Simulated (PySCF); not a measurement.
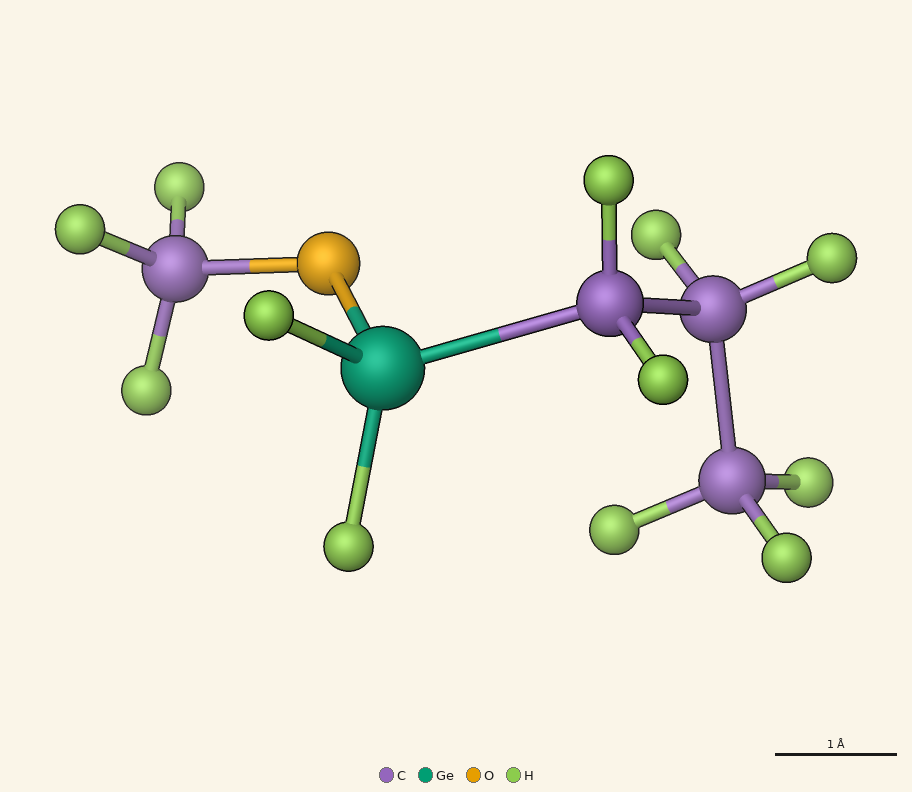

Ball-and-stick drawing of a structure. Every bond is drawn as one stick, whatever its order.

Computed geometry: GFN2-xTB optimisation. No frequency run is at hand to confirm it as a minimum.

Description:

The molecule is C4H12GeO. SMILES: `CC[CH2][GeH2][O]C`. This geometry has C1 symmetry. Coordination: 4 C tetrahedral; 1 Ge tetrahedral; 1 O bent.

More results for the same structure follow; atom numbers are the same in all pictures, views and colours differ.

## Shape

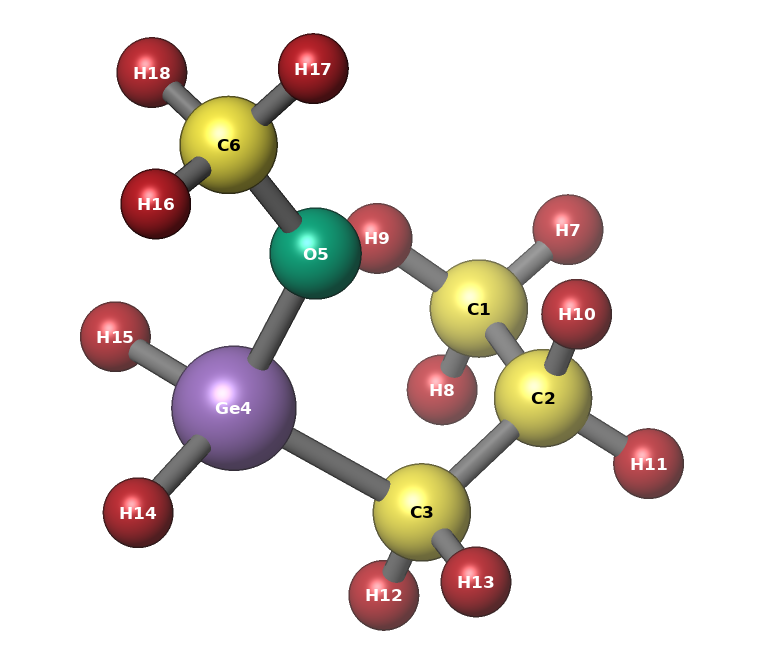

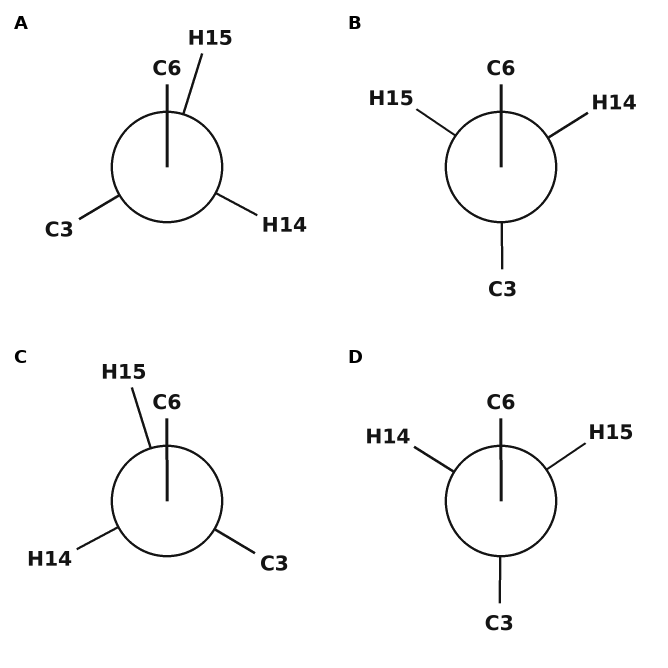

Depth is shown by fading: the farther an atom, the more it takes the colour of the background. Bonds that would overlap in a projection are set slightly apart. No frequency run is at hand to confirm it as a minimum.

Question: Which Newman projection shows the view along O5–Ge4, with O5 in front?

Answer: D. The torsion angle C6–O5–Ge4–C3 is −179°, antiperiplanar (anti).

## Electronic properties

No frequency run is at hand to confirm it as a minimum. Level of theory: PBE0/pcSseg-1, gas phase (PySCF 2.14.0).

Question: Give the dipole moment at this level.

Answer: 0.53 D.

Question: Give the HOMO–LUMO gap at this level.

Answer: 8.29 eV.

Question: Give the HOMO energy (Kohn–Sham orbital) at this level.

Answer: −7.50 eV.

## Bond orders

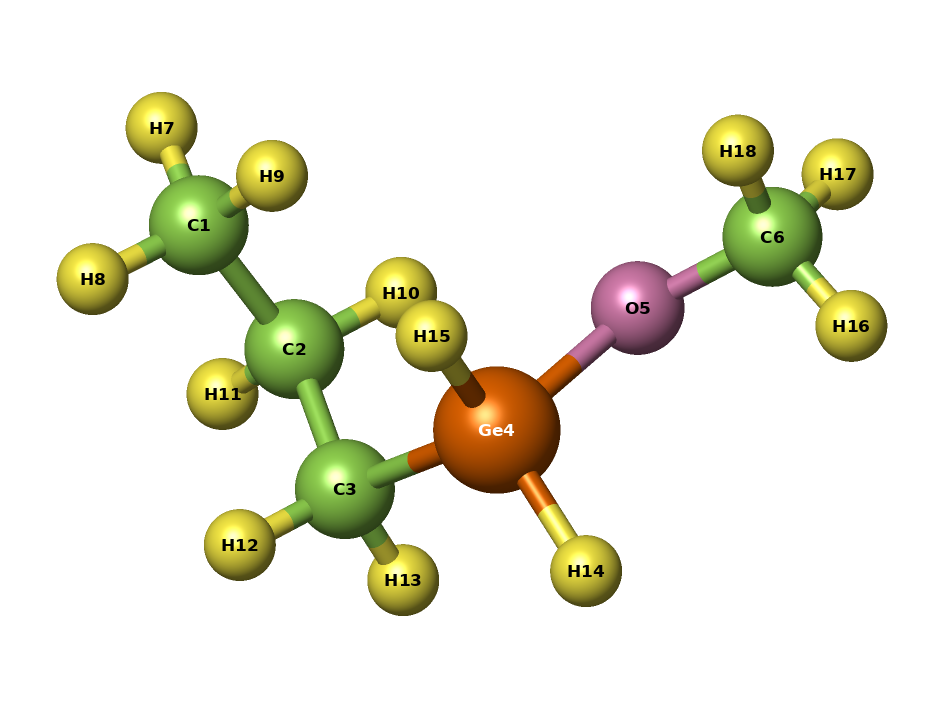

Every bond is drawn as one stick. No frequency run is at hand to confirm it as a minimum. Computed with PBE0/pcSseg-1 (PySCF 2.14.0).

Question: Which bond between heavy atoms has the lowest Mayer bond order?

Answer: Ge4–O5, 0.78, at 1.768 Å.

List the Mayer bond orders of C1–C2, C2–C3, C3–Ge4, Ge4–O5, O5–C6 (bonds between heavy atoms, one of each equivalent set).

| bond | Mayer order | length (Å) |
| --- | --- | --- |
| C1–C2 | 1.05 | 1.521 |
| C2–C3 | 1.03 | 1.524 |
| C3–Ge4 | 0.96 | 1.978 |
| Ge4–O5 | 0.78 | 1.768 |
| O5–C6 | 0.93 | 1.407 |

## Quadrupole coupling

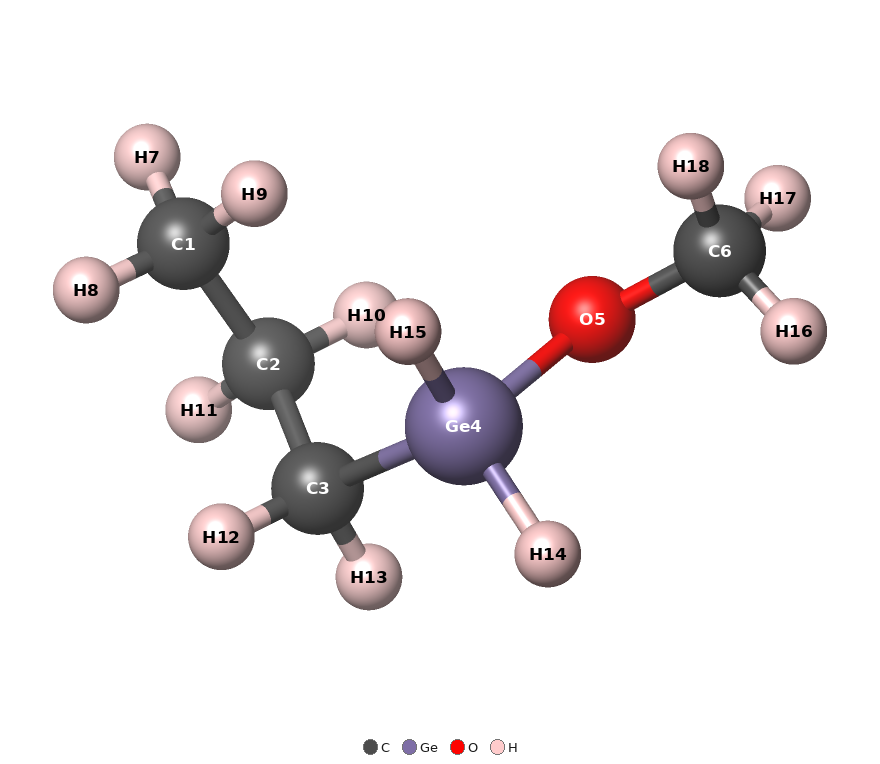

No frequency run is at hand to confirm it as a minimum. Electric field gradients from the ground-state density, PBE0/pcSseg-1 (PySCF 2.14.0), non-relativistic apart from any core potentials.

Give the largest field-gradient component, the quadrupole coupling constant and the asymmetry for 73Ge at Ge4 (Q = −196 mb), 17O at O5 (Q = −25.6 mb).

```csv
atom,V_zz (a.u.),e²qQ/h (MHz),η
Ge4,1.415,−65.1,0.13
O5,1.847,−11.11,0.59
```

The geometry is semi-empirical. Around Ge such bond lengths and angles can be off by a tenth of an ångström or more and by several degrees, and values that hang on the shape move with them.

The PBE0/pcSseg-1 NMR shielding run behind this (18 atoms in its input) took 25 s on one thread (processor not recorded).
